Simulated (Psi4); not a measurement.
**A workflow on C2H2F2 (SMILES F/C=C\F)**

We compute a geometry optimisation (SVWN-RPA/6-31G*), then the harmonic vibrations of C2H2F2. Input form: an ASE script.

The calculation is run with Psi4 1.11.

### 1 The system as given

C2H2F2 has 6 atoms, charge 0, and is taken as a singlet. As SMILES, `F/C=C\F`. The coordinates come from a GFN2-xTB relaxation. The run starts from this shape.

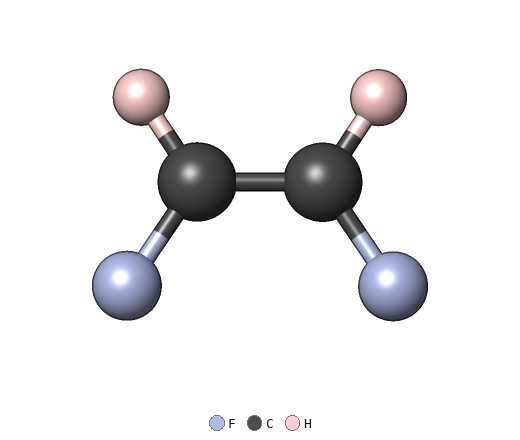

The structure, seen from a chosen angle (fluorine light blue, carbon dark grey, hydrogen pink).

### 2 A geometry optimisation at SVWN-RPA/6-31G(d) (density fitting, Cartesian functions) (run 1)

c2h2f2.xyz reads:

```xyz
6
C2H2F2
F      0.192360    -0.836360    -1.520840
C      0.405210     0.027280    -0.525710
C     -0.327390     0.076410     0.572410
F     -1.362570    -0.733090     0.808990
H      1.239650     0.687180    -0.705780
H     -0.147270     0.778580     1.370930
```

c2h2f2_ase.py reads:

```python
import numpy as np
from ase.calculators.psi4 import Psi4
from ase.io import read
from ase.optimize import FIRE

a = read('c2h2f2.xyz')
calc = Psi4(atoms=a, method='svwn', basis='6-31G*', memory='1600MB', num_threads=1, charge=0, multiplicity=1, label='calc')
a.calc = calc

opt = FIRE(a)
done = opt.run(fmax=0.02, steps=40)
print('converged:', done)
for s, p in zip(a.symbols, a.positions):
    print(f'{s:2s} {p[0]:12.6f} {p[1]:12.6f} {p[2]:12.6f}')
```

On the command line:

```bash
$ python c2h2f2_ase.py
```

calc.dat, shortened:

```text
[...]
  Running in c1 symmetry.
[...]
  Nuclear repulsion =  113.873665989146303
[...]
  Multiplicity = 1
[...]
  Nalpha       = 16
  Nbeta        = 16
[...]
    Number of basis functions: 64
[...]
   @DF-RKS iter   1:  -275.55013232082445   -1.09541e-01   8.32828e-03 ADIIS/DIIS
[...]
   @DF-RKS iter  11:  -275.69379981285402   -8.52651e-13   4.65966e-09 DIIS
[...]
    Orbital Energies [Eh]
    ---------------------
    Doubly Occupied:
       1A    -24.138259     2A    -24.138222     3A     -9.889675
       4A     -9.888932     5A     -1.144431     6A     -1.131547
       7A     -0.712073     8A     -0.571469     9A     -0.514696
      10A     -0.499329    11A     -0.446308    12A     -0.436283
      13A     -0.403836    14A     -0.357857    15A     -0.327475
      16A     -0.231947
[...]
  @DF-RKS Final Energy:  -275.69379981285402
   => Energetics <=
    Nuclear Repulsion Energy =            113.8736659891463034
    One-Electron Energy =                -608.0859932738978841
    Two-Electron Energy =                 249.5952685592439195
    DFT Exchange-Correlation Energy =     -31.0767410873463135
    Empirical Dispersion Energy =           0.0000000000000000
    VV10 Nonlocal Energy =                  0.0000000000000000
    Total Energy =                       -275.6937998128540244
[...]
 Multipole Moments:
 ------------------------------------------------------------------------------------
     Multipole            Electronic (a.u.)      Nuclear  (a.u.)        Total (a.u.)
 ------------------------------------------------------------------------------------
 L = 1.  Multiply by 2.5417464519 to convert [e a0] to [Debye]
 Dipole X            :         -1.7346462            2.1553837            0.4207375
 Dipole Y            :         -2.3266193            2.8909402            0.5643209
 Dipole Z            :         -1.0551652            1.3110944            0.2559292
 Magnitude           :                                                    0.7489845
[...]
  -Total Gradient:
     Atom            X                  Y                   Z
    ------   -----------------  -----------------  -----------------
       1        0.000181927435    -0.000023178923    -0.000289989811
       2       -0.000266876917    -0.000120289468     0.000190059453
       3        0.000054615015    -0.000152652035    -0.000300890314
       4       -0.000212858417    -0.000015115226     0.000275625447
       5       -0.000088930755     0.000001769726     0.000129505157
       6        0.000102116661     0.000001041237    -0.000144120807
[...]
```

On the terminal:

```text
Step     Time          Energy          fmax
FIRE:    0 hh:mm:ss    -7501.990528        0.885212
FIRE:    1 hh:mm:ss    -7502.003234        0.301190
FIRE:    2 hh:mm:ss    -7502.000598        0.709683
FIRE:    3 hh:mm:ss    -7502.003969        0.500887
FIRE:    4 hh:mm:ss    -7502.007299        0.190067
FIRE:    5 hh:mm:ss    -7502.007683        0.254963
FIRE:    6 hh:mm:ss    -7502.007797        0.231251
FIRE:    7 hh:mm:ss    -7502.007993        0.186210
FIRE:    8 hh:mm:ss    -7502.008215        0.128923
FIRE:    9 hh:mm:ss    -7502.008407        0.110146
FIRE:   10 hh:mm:ss    -7502.008536        0.095112
FIRE:   11 hh:mm:ss    -7502.008609        0.092182
FIRE:   12 hh:mm:ss    -7502.008668        0.133389
FIRE:   13 hh:mm:ss    -7502.008766        0.152974
FIRE:   14 hh:mm:ss    -7502.008941        0.145045
FIRE:   15 hh:mm:ss    -7502.009191        0.109091
FIRE:   16 hh:mm:ss    -7502.009465        0.070636
FIRE:   17 hh:mm:ss    -7502.009692        0.069725
FIRE:   18 hh:mm:ss    -7502.009875        0.102334
FIRE:   19 hh:mm:ss    -7502.010078        0.086692
FIRE:   20 hh:mm:ss    -7502.010266        0.053102
FIRE:   21 hh:mm:ss    -7502.010334        0.085207
FIRE:   22 hh:mm:ss    -7502.010349        0.074465
FIRE:   23 hh:mm:ss    -7502.010371        0.054336
FIRE:   24 hh:mm:ss    -7502.010393        0.027423
FIRE:   25 hh:mm:ss    -7502.010404        0.021093
FIRE:   26 hh:mm:ss    -7502.010405        0.029505
FIRE:   27 hh:mm:ss    -7502.010406        0.028636
FIRE:   28 hh:mm:ss    -7502.010407        0.026936
FIRE:   29 hh:mm:ss    -7502.010408        0.024487
FIRE:   30 hh:mm:ss    -7502.010410        0.021423
FIRE:   31 hh:mm:ss    -7502.010411        0.017947
converged: True
F      0.177585    -0.843387    -1.510514
C      0.404118     0.022973    -0.530929
C     -0.333520     0.071765     0.573947
F     -1.359372    -0.741722     0.791615
H      1.247738     0.701294    -0.695894
H     -0.133776     0.792805     1.373472
```

Run time: 52 s. Hardware: 1 thread of Intel Xeon 6975P-C (Granite Rapids), shared host; peak memory 0.77 GiB.

Steps, from the record of the run:

```csv
step,energy from the first frame kept (eV),largest force (eV/Å)
0,0.0000,0.8852
2,-0.0101,0.7097
4,-0.0168,0.1901
6,-0.0173,0.2313
8,-0.0177,0.1289
10,-0.0180,0.0951
12,-0.0181,0.1334
14,-0.0184,0.1450
16,-0.0189,0.0706
18,-0.0193,0.1023
20,-0.0197,0.0531
22,-0.0198,0.0745
24,-0.0199,0.0274
26,-0.0199,0.0295
28,-0.0199,0.0269
30,-0.0199,0.0214
31,-0.0199,0.0179
```

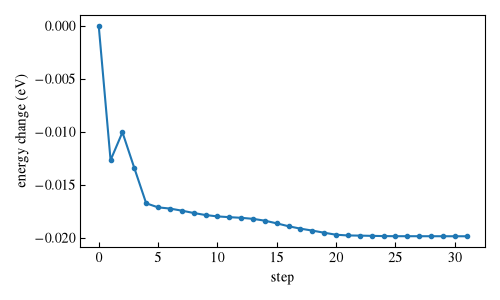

Energy along the run.

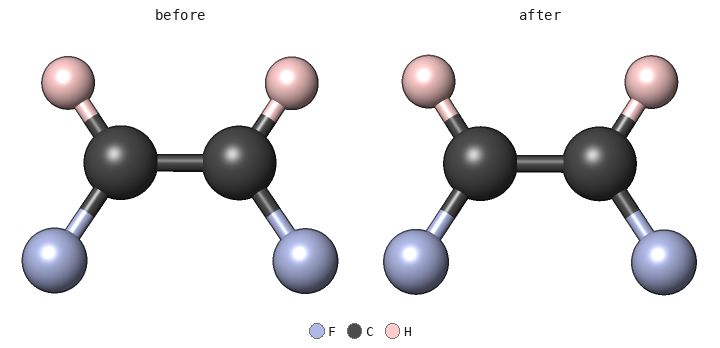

Before and after, at one scale.

After the run. Bond lengths: F1–C2 1.327 Å, C2–C3 1.329 Å, C3–F4 1.327 Å, C2–H5 1.095 Å, C3–H6 1.095 Å. Angles: F1–C2–C3 122.9°, C2–C3–F4 122.9°, F1–C2–H5 115.1°, C3–C2–H5 122.0°, C2–C3–H6 122.0°, F4–C3–H6 115.1°.

### 3 The harmonic vibrations at SVWN-RPA/6-31G(d) (density fitting, Cartesian functions) (run 2)

c2h2f2_ase.py reads:

```python
import numpy as np
from ase.calculators.psi4 import Psi4
from ase import Atoms
from ase.vibrations import Vibrations

mol = Atoms(['F', 'C', 'C', 'F', 'H', 'H'], positions=[
    [0.182035, -0.837508, -1.507927],
    [0.408568, 0.028852, -0.528342],
    [-0.329070, 0.077644, 0.576534],
    [-1.354922, -0.735842, 0.794201],
    [1.252189, 0.707174, -0.693307],
    [-0.129326, 0.798684, 1.376058],
])
calc = Psi4(atoms=mol, method='svwn', basis='6-31G*', memory='1600MB', num_threads=1, charge=0, multiplicity=1, label='calc')
mol.calc = calc

vib = Vibrations(mol, delta=0.02)
vib.run()
vib.summary()
```

On the command line:

```bash
$ python c2h2f2_ase.py
```

calc.dat, shortened:

```text
[...]
  Running in c1 symmetry.
[...]
  Nuclear repulsion =  113.807413628539535
[...]
  Multiplicity = 1
[...]
  Nalpha       = 16
  Nbeta        = 16
[...]
    Number of basis functions: 64
[...]
   @DF-RKS iter   1:  -275.55036224634847   -1.13461e-01   8.31324e-03 ADIIS/DIIS
[...]
   @DF-RKS iter  11:  -275.69365905633884   -5.28644e-12   4.46934e-09 DIIS
[...]
  @DF-RKS Final Energy:  -275.69365905633884
   => Energetics <=
    Nuclear Repulsion Energy =            113.8074136285395355
    One-Electron Energy =                -607.9581922350654395
    Two-Electron Energy =                 249.5286733619138317
    DFT Exchange-Correlation Energy =     -31.0715538117267513
    Empirical Dispersion Energy =           0.0000000000000000
    VV10 Nonlocal Energy =                  0.0000000000000000
    Total Energy =                       -275.6936590563388449
[...]
 Multipole Moments:
 ------------------------------------------------------------------------------------
     Multipole            Electronic (a.u.)      Nuclear  (a.u.)        Total (a.u.)
 ------------------------------------------------------------------------------------
 L = 1.  Multiply by 2.5417464519 to convert [e a0] to [Debye]
 Dipole X            :         -1.7348689            2.1553842            0.4205153
 Dipole Y            :         -2.3296085            2.8909405            0.5613320
 Dipole Z            :         -1.0725123            1.3298475            0.2573352
 Magnitude           :                                                    0.7470931
[...]
  -Total Gradient:
     Atom            X                  Y                   Z
    ------   -----------------  -----------------  -----------------
       1        0.000404463997    -0.000099825059    -0.000293910403
       2       -0.000629535498    -0.000618007738    -0.000192218374
       3       -0.000783929405    -0.005315510772    -0.008004995986
       4       -0.000169862963     0.000248458687     0.000729898345
       5       -0.000085124666     0.000041115481     0.000094686961
       6        0.001044850621     0.005429227839     0.007522636108
[...]
```

The script printed:

```text
---------------------
  #    meV     cm^-1
---------------------
  0    3.6i     29.4i
  1    1.4i     11.7i
  2    1.3i     10.7i
  3    0.6i      5.1i
  4    0.4       3.1
  5    0.6       5.2
  6   26.5     214.0
  7   61.5     496.4
  8   93.5     754.1
  9   95.0     766.5
 10   99.2     800.1
 11  129.6    1045.7
 12  146.0    1177.3
 13  157.5    1270.6
 14  171.9    1386.7
 15  220.8    1781.0
 16  389.5    3141.7
 17  392.4    3164.8
---------------------
Zero-point energy: 0.992 eV
```

Wall time 60 s (1 thread of Intel Xeon 6975P-C (Granite Rapids), shared host); peak memory 0.87 GiB.

### 4 Results

| quantity | value |
| --- | --- |
| run 1, SVWN-RPA/6-31G*: total energy at the end | -275.69380 Eh |
| run 1, SVWN-RPA/6-31G*: dipole moment | 1.90 D |
| run 1, SVWN-RPA/6-31G*: HOMO energy | -6.31 eV |
| run 1, SVWN-RPA/6-31G*: LUMO energy | -0.75 eV |
| run 1, SVWN-RPA/6-31G*: HOMO–LUMO gap | 5.56 eV |

In words: The optimisation (run 1, SVWN-RPA/6-31G*) took 31 steps and changed the energy by -0.020 eV.
